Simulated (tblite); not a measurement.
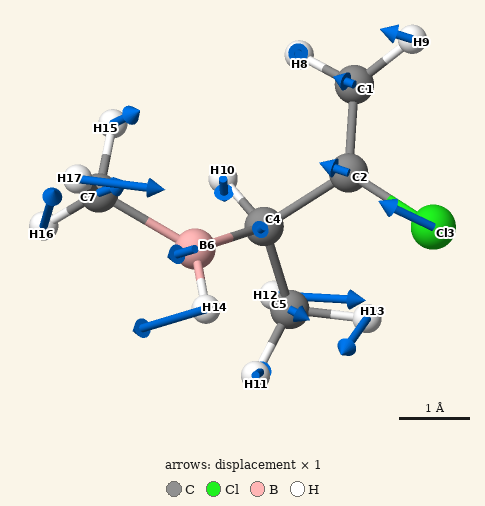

This is a relaxation of C₅H₁₀BCl. The starting structure is drawn; blue arrows show the displacements, at their true length. The two geometries are superimposed by the best rigid fit.

Style: ball-and-stick. Shown at a tilt.

All numbers below come from GFN2-xTB geometry optimisation, gas phase (tblite 0.8.0). 

### Which element moves most?

Hydrogen: up to 1.79 Å, against 0.92 Å for chlorine.

### What happened in the run?

The atom that moves furthest after the best rigid fit is H14 (1.79 Å). By element the largest moves are H 1.79 Å, Cl 0.92 Å, B 0.68 Å, C 0.56 Å. Near-neighbour distances that change, for instance: C4–H10 1.143 → 1.100 Å, C7–H15 1.126 → 1.088 Å, C5–H11 1.122 → 1.087 Å, C4–C5 1.502 → 1.538 Å. Among the angles between lasting bonds that change: C1–C2–C4 116.9° → 126.7°, B6–C7–H15 105.1° → 113.8°, H16–C7–H17 114.6° → 106.2°. Groups turn about C4–B6 by about 75°, B6–C7 by about 60°, C4–C5 by about 55°. The energy falls by 0.583 eV in 156 geometry steps. The run took 1.8 s on 1 thread of Arm Neoverse N1, with other jobs on the host.
